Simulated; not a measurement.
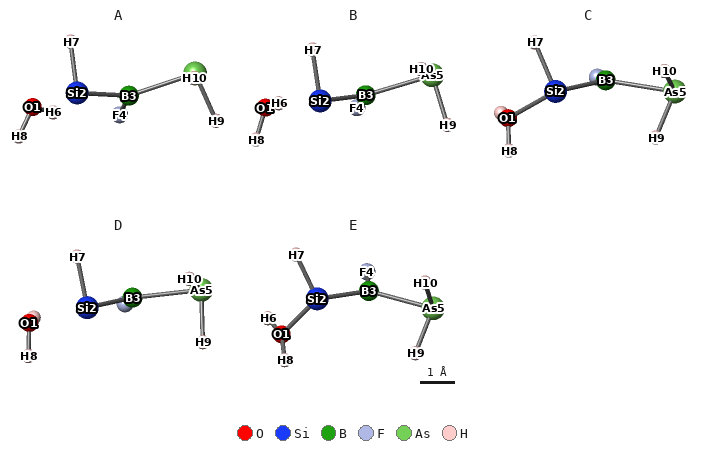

5 geometries from one relaxation of BSiAsH5OF, in shuffled order. Style: ball-and-stick. Shown from a free direction.

The run was meant to prepare an end point of a later path (hydrogen shift) calculation, from a guessed geometry; whether the relaxed structure still is that end point isn't judged here.

All numbers below come from RKS revPBE/def2-SVP. (no spin polarisation; force threshold 0.02 eV/Å; at most 50 steps)

**Put them in the order of the run, from the start to the converged end.**

E, C, D, B, A. They are steps 0, 3, 6, 10, 20, at +74.9 kcal/mol, +16.8 kcal/mol, +3.71 kcal/mol, +0.92 kcal/mol relative to the last. The energy falls by 74.9 kcal/mol in 20 geometry steps. Largest force component: 5.9 eV/Å at the start, 0.0083 eV/Å at the end. F4 moves most after the best rigid fit: 1.69 Å. Largest moves by element: F 1.69 Å, H 1.44 Å, As 0.74 Å, O 0.71 Å, Si 0.64 Å, B 0.61 Å. Among the contacts that change: Si2–H8 2.052 → 2.571 Å, O1–Si2 1.651 → 2.109 Å, Si2–H6 2.201 → 2.531 Å, Si2–B3 1.917 → 2.036 Å. Among the angles between lasting bonds that change: H6–O1–H8 153.2° → 105.1°, B3–Si2–H7 108.7° → 93.8°, Si2–B3–As5 120.2° → 128.1°. Among other motions, groups turn about B3–As5 by about 75°, Si2–B3 by about 45°. The run took 19 s on 2 threads of AMD EPYC 9R45 96-Core Processor (Zen 5), with other jobs on the host, peak memory 0.2 GiB.
